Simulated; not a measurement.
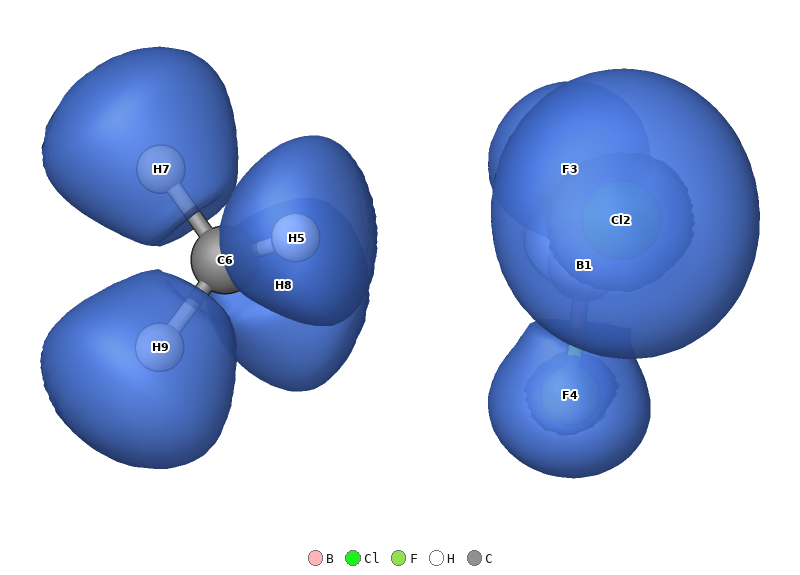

Figure. BClF2···CH4. Isosurface of the ELF at 0.75 (blue), seen from one side. Only the valence region is drawn (cores and ρ < 0.01 e/Å³ removed).

The reactant side of a reaction path; geometry: PBE0-D4/def2-TZVP.

The calculation used RKS PBE0-D4/def2-TZVPP.

Input

```
crystal:
  periodic: [false, false, false]
  atoms:
    - {symbol: B, position_ang: [-1.404181, -0.837050, -1.010980]}
    - {symbol: Cl, position_ang: [-0.940606, -2.487941, -0.711539]}
    - {symbol: F, position_ang: [-0.933435, -0.193321, -2.050694]}
    - {symbol: F, position_ang: [-2.240825, -0.226321, -0.208443]}
    - {symbol: H, position_ang: [0.980716, -0.330518, 0.694643]}
    - {symbol: C, position_ang: [1.102296, 0.748444, 0.795185]}
    - {symbol: H, position_ang: [2.070899, 1.038405, 0.389798]}
    - {symbol: H, position_ang: [0.314686, 1.271135, 0.252451]}
    - {symbol: H, position_ang: [1.050650, 1.017167, 1.849577]}
basis:
  gaussian: {orbitals: def2-TZVPP}
hamiltonian: {xc: pbe0, dispersion: d4}
output: {orbitals: {seedname: orbitals}}
```

Run with:

```sh
dft run in.yaml --threads 4 --pin off --events-out ev --progress --plain --max-ram 9574MiB
```

Question: Describe the localisation domains.

Answer: The surface consists of four regions around hydrogen nuclei, one region on Cl in which the atom's valence shell and bonds are merged and two regions on F in which the atom's valence shell and bonds are merged.

Values along some short contacts:
C6···B1 (3.47 Å): the ELF dips to about 0 between them: a non-bonded, intermolecular contact. B–F (1.31 Å): the ELF peaks at about 0.85 between the atoms, as expected for a shared but strongly polarised pair.

Time and hardware: the PBE0-D4/def2-TZVPP run behind this (9 atoms in its input) took 6 s of wall time on 4 threads of Intel Xeon at 2.5 GHz. The host was shared, so the time is rough. The program was a development build.
